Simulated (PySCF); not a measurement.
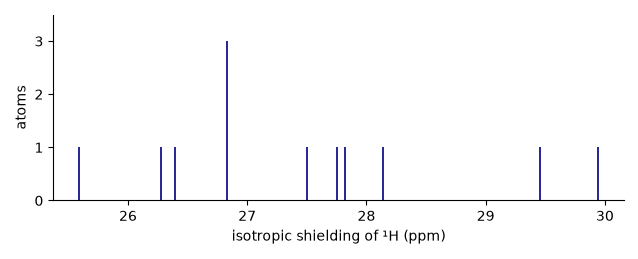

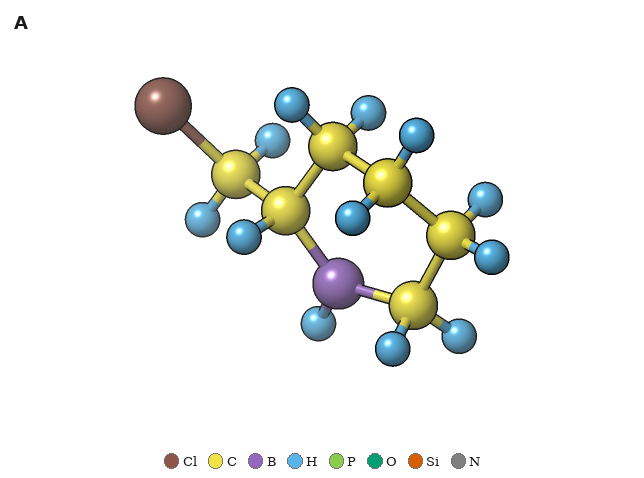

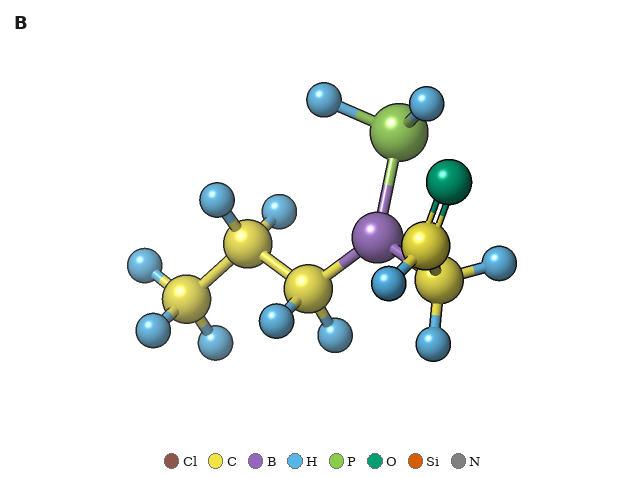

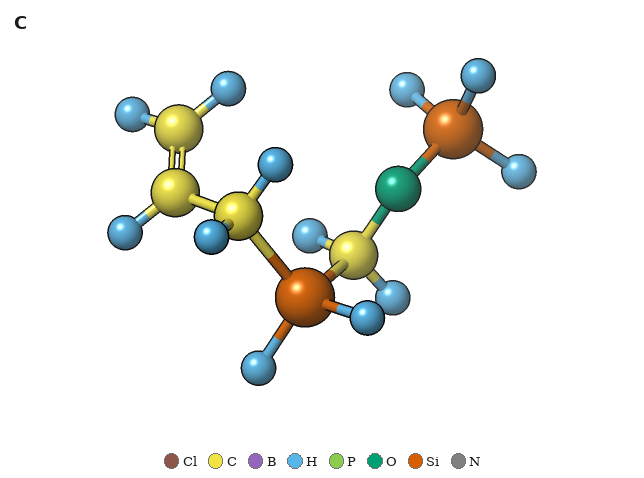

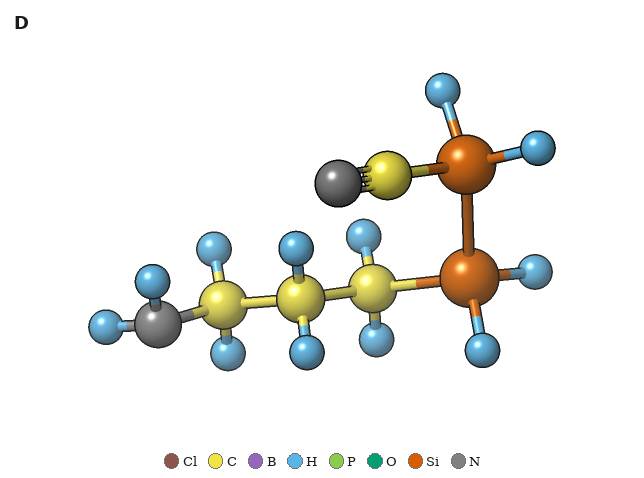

The sticks are computed shieldings of one of the molecules, for one fixed geometry (GFN2-xTB) with near-equal lines merged to their mean. Low shielding means a high chemical shift. Method: GIAO PBE0/pcSseg-1 NMR shielding, non-relativistic, gas phase (PySCF 2.14.0).

> Which molecule gives this pattern?

C, `C=CC[SiH2]CO[SiH3]`. Its 12 H atoms give lines at 25.59, 26.27, 26.39, 26.83 (3 atoms), 27.50, 27.75, 27.82, 28.14, 29.45, 29.94 ppm.

The geometry is semi-empirical. Around B, P, Si such bond lengths and angles can be off by a tenth of an ångström or more and by several degrees, and values that hang on the shape move with them.

Timing: 4 timed runs behind this (PBE0/pcSseg-1 NMR shielding; inputs of 19 to 20 atoms) took 59 s to 1.7 min of wall time each, on one thread of Arm Neoverse N1. The hosts were shared with other jobs, which can slow a run.
